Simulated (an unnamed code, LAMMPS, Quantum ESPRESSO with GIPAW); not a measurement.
# From local structure to NMR parameters in Si15H4O28

The model is an amorphous silica with Si-H groups of 47 atoms, Si15H4O28, relaxed by DFT.

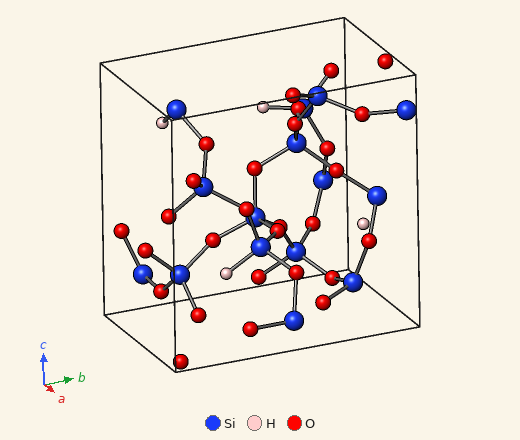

The relaxed model (silicon blue, hydrogen pink, oxygen red). Bonds to atoms that aren't drawn are left out.

```
atom      surroundings    further  mean bond (Å)  bridge angle (°)
 Si1             HSiO3  next 3 Si          1.640               132
 Si2                Q4  next 4 Si          1.634               142
 Si3                Q4  next 4 Si          1.627               139
 Si4                Q4  next 4 Si          1.622               141
 Si5                Q4  next 4 Si          1.624               143
 Si6             HSiO3  next 3 Si          1.643               130
 Si7                Q4  next 4 Si          1.630               156
 Si8                Q4  next 4 Si          1.632               133
 Si9                Q4  next 4 Si          1.624               142
Si10                Q4  next 4 Si          1.631               145
Si11             HSiO3  next 3 Si          1.649               135
Si12                Q4  next 4 Si          1.622               145
Si13             HSiO3  next 3 Si          1.638               137
Si14                Q4  next 4 Si          1.638               145
Si15                Q4  next 4 Si          1.632               139
 H16           H on Si          -              -                 -
 H17           H on Si          -              -                 -
 H18           H on Si          -              -                 -
 H19           H on Si          -              -                 -
 O20  bridging Si-O-Si          -          1.632               174
 O21  bridging Si-O-Si          -          1.640               120
 O22  bridging Si-O-Si          -          1.638               133
 O23  bridging Si-O-Si          -          1.660               132
 O24  bridging Si-O-Si          -          1.632               135
 O25  bridging Si-O-Si          -          1.626               140
 O26  bridging Si-O-Si          -          1.644               124
 O27  bridging Si-O-Si          -          1.615               161
 O28  bridging Si-O-Si          -          1.638               139
 O29  bridging Si-O-Si          -          1.638               131
 O30  bridging Si-O-Si          -          1.616               146
 O31  bridging Si-O-Si          -          1.638               133
 O32  bridging Si-O-Si          -          1.609               159
 O33  bridging Si-O-Si          -          1.634               136
 O34  bridging Si-O-Si          -          1.641               126
 O35  bridging Si-O-Si          -          1.620               157
 O36  bridging Si-O-Si          -          1.623               149
 O37  bridging Si-O-Si          -          1.623               152
 O38  bridging Si-O-Si          -          1.625               177
 O39  bridging Si-O-Si          -          1.633               138
 O40  bridging Si-O-Si          -          1.622               139
 O41  bridging Si-O-Si          -          1.643               139
 O42  bridging Si-O-Si          -          1.634               136
 O43  bridging Si-O-Si          -          1.646               124
 O44  bridging Si-O-Si          -          1.619               145
 O45  bridging Si-O-Si          -          1.630               134
 O46  bridging Si-O-Si          -          1.625               130
 O47  bridging Si-O-Si          -          1.640               132
```

Q: Estimate the NMR parameters of these atoms (PBE; GIPAW shieldings, PAW field gradients).

Shifts follow from reference lines fitted to measured solids with this functional and these files. 17O: δ = (263.5 − σ) / 1.182, zero at liquid water, fitted to 7 measured sites in Al2O3, Li2SO4·H2O, MgO, Na2Si2O5 and SiO2, with a scatter of 5.0 ppm (standard error over the points kept). Those crystals were relaxed in atoms and cell by the unnamed code on the PAW set used for this model (soft_1). The σ that goes into the line is σ_iso plus the shape term of a spherical sample, 6.8 ppm here. No line is used for 1H: its fit to 5 measured sites scatters by 1.0 ppm, over our bar.

σ_iso holds no macroscopic shape term. C_Q is for 17O and 2H.

```
atom  σ_iso (ppm)  span (ppm)  δ_iso (ppm)  C_Q (MHz)   η_Q
 Si1        392.2        32.5            -          -     -
 Si2        431.2         7.4            -          -     -
 Si3        428.6        21.9            -          -     -
 Si4        430.5        22.9            -          -     -
 Si5        430.4        19.6            -          -     -
 Si6        389.7        42.8            -          -     -
 Si7        441.5        21.7            -          -     -
 Si8        420.5        19.3            -          -     -
 Si9        430.7        14.3            -          -     -
Si10        430.3        32.3            -          -     -
Si11        392.1        14.8            -          -     -
Si12        433.7        32.7            -          -     -
Si13        395.7        23.3            -          -     -
Si14        435.0        38.9            -          -     -
Si15        427.1        19.2            -          -     -
 H16        18.68         4.1            -      0.096  0.02
 H17        18.63         4.6            -      0.097  0.01
 H18        18.15         3.7            -      0.096  0.05
 H19        18.67         4.5            -      0.095  0.00
 O20        208.0           -         41.2      -7.04  0.10
 O21        196.4           -         51.0      -5.47  0.76
 O22        181.4           -         63.7      -5.74  0.35
 O23        175.5           -         68.7      -6.29  0.36
 O24        197.4           -         50.2      -5.84  0.34
 O25        206.2           -         42.7      -6.02  0.28
 O26        195.8           -         51.5      -5.34  0.46
 O27        211.9           -         37.9      -6.56  0.04
 O28        184.1           -         61.4      -6.23  0.43
 O29        192.0           -         54.8      -5.68  0.37
 O30        213.1           -         36.9      -6.12  0.15
 O31        189.8           -         56.6      -6.02  0.36
 O32        195.4           -         51.8      -6.26  0.04
 O33        189.6           -         56.7      -6.12  0.09
 O34        181.3           -         63.8      -5.38  0.42
 O35        208.6           -         40.7      -6.53  0.15
 O36        197.9           -         49.7      -6.13  0.26
 O37        192.7           -         54.2      -6.24  0.16
 O38        205.9           -         43.0      -7.09  0.04
 O39        205.9           -         43.0      -6.07  0.32
 O40        196.4           -         51.0      -5.79  0.28
 O41        194.3           -         52.8      -6.38  0.26
 O42        164.2           -         78.3      -5.31  0.22
 O43        186.3           -         59.5      -5.47  0.45
 O44        208.7           -         40.6      -6.11  0.33
 O45        174.5           -         69.6      -5.26  0.35
 O46        200.9           -         47.2      -5.39  0.36
 O47        203.7           -         44.8      -5.98  0.35
```

Over the 11 sites of class Q4, σ_iso rises with the mean bridging angle, by 0.91 ppm for each degree (correlation +0.97). The shares of structural units belong to this one small cell, cooled at 20 K/ps, and are not those of a real glass. The Si-H groups were made from Si-F groups after the quench, so their surroundings are those of a fluorinated melt. In tests on four oxide crystals this set-up gave field gradients 4 to 9 % above those of a second PAW code at oxygen, and 6 % below at Al in corundum. Shieldings of H without the shape term lie 6.8 ppm below those of a spherical sample. Hydrogen's values are less sure: it is a fixed classical nucleus here, and the bulk susceptibility matters on its narrow scale. The response used a single k-point, (¼, ¼, ¼). In tests on three oxide cells of about 25 atoms that left errors of 1 to 3.5 ppm on Si and Al, under 1 ppm on B, Li and H and 5 to 12 ppm on O (r.m.s., against a shifted 2×2×2 mesh); other nuclei were not tested. Spans missed by up to 10 ppm on Si and Al and by tens of ppm on O, so none are given for anions.

Wall times in the study that this comes from, which may hold more runs than are used here (PBE, Si15H4O28, 47 atoms), on shared hosts:

| program | run | k-mesh | cutoff | hardware | wall time |
| --- | --- | --- | --- | --- | --- |
| unnamed code | SCF and fields at the nuclei | 2×2×2 | 420 eV | 5 threads of Intel Xeon at 2.30GHz | 45 s |

Each time is that of one step. Some steps read the files of earlier runs, which need not all be listed here.

[Logs are printed without paths, hosts, clocks, repeated set-up lines and the standing remarks that a program may print on its own settings, such as how far it seeks lower states.]

[Hosts, paths, dates, database ids (printed as entryN), source tags and the programs' standing remarks are cut or masked in the printed files.]

[Where a shifted k mesh is named, it is that of the shielding runs; field gradients and relaxations by the unnamed code can have run on the unshifted mesh.]

[This study's Quantum ESPRESSO runs used a patched development version (8.0dev).]
